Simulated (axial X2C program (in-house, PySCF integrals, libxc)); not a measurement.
# Relativistic diatomic calculation, with input and output: MtO⁺

System: MtO⁺, single determinant with Ω = 2.
Method: PBE0, two-component X2C with atomic mean-field Coulomb and Gaunt terms, Mt dyall-cv3z, O dyall-av3z (cores contracted) (axial X2C program (in-house, PySCF integrals, libxc)).

## The input
```
{"zs": [109, 8], "q": 1, "bas": ["dyall-cv3z", "dyall-av3z"], "levels": ["PBE0", "HF", "r2SCAN"], "cc": true, "r0": 1.82, "thr": -2.0, "nmax": 90, "npts": 10, "nst": 2, "ntry": 6}
```

The line is the task of a batch: nuclear charges, charge, bases, the levels to run, a first guess of the distance and further settings. This report covers PBE0 with spin-orbit coupling. The log is that of the reference distance 1.687 Å, started from orbitals converged before.

The run was one of a batch that the task file lists, launched with:
```bash
python <driver script> task.json out
```

## The program's output
```
two-component X2C + atomic mean field  PBE0
basis functions 275  fitting functions 1224  grid points 5078
iter        total energy     max residual
   1     -43938.331607442     2.38e-05
   2     -43938.331607445     2.11e-05
   3     -43938.331607452     7.20e-06
converged
one-electron -59588.26695099  Coulomb 16122.42757559  exact exchange -168.77892772  xc functional -520.78311463  nuclear repulsion 273.52846943  atomic mean-field constant -56.45865911
```

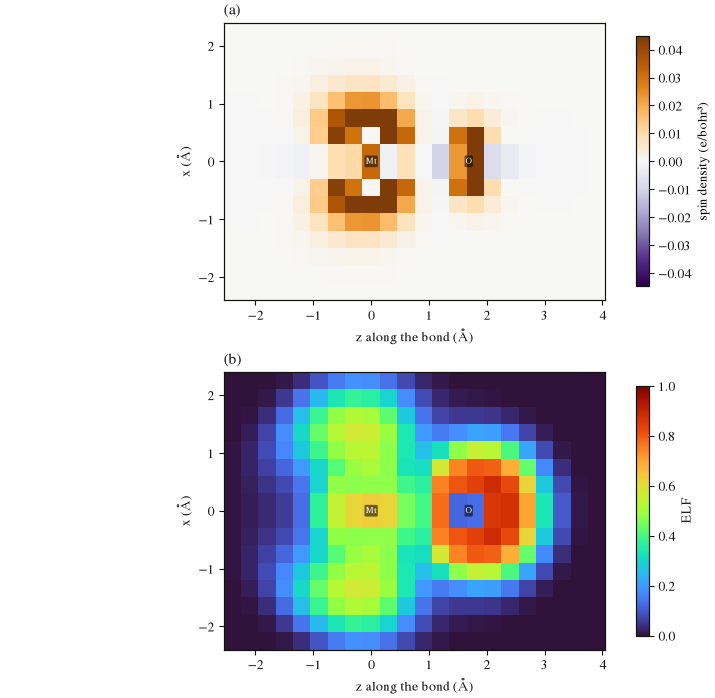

Figure 1. (a) spin density; (b) electron localisation function, in a plane that holds the axis, at 1.69 Å, on points 0.3 Å apart (one half computed, the other mirrored); the structure near the nuclei is finer than these points.

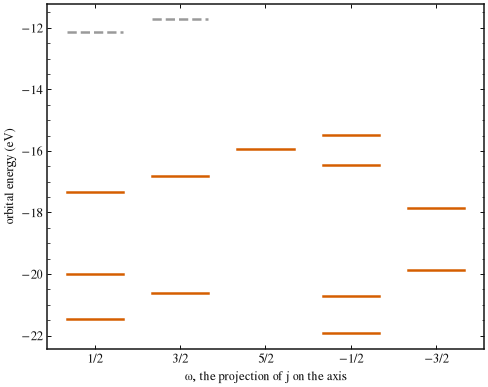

Figure 2. Orbital energies near the frontier at 1.69 Å, filled (solid) and empty (dashed). The highest filled spinor (−1/2; 36 % Mt d, 22 % O p) lies at −15.48 eV, the lowest empty one (1/2; 43 % Mt d, 27 % O p) at −12.13 eV.

## What the run reported

- outcome: not converged in a step after the SCF shown
- hardware: 1 thread of Arm Neoverse V1, 24 GiB of memory available, shared host
- wall time: 9.8 s
- peak memory: 0.94 GiB

## Diagnosis

The SCF whose log is shown converged, but a later step did not. The run therefore gave no full result.
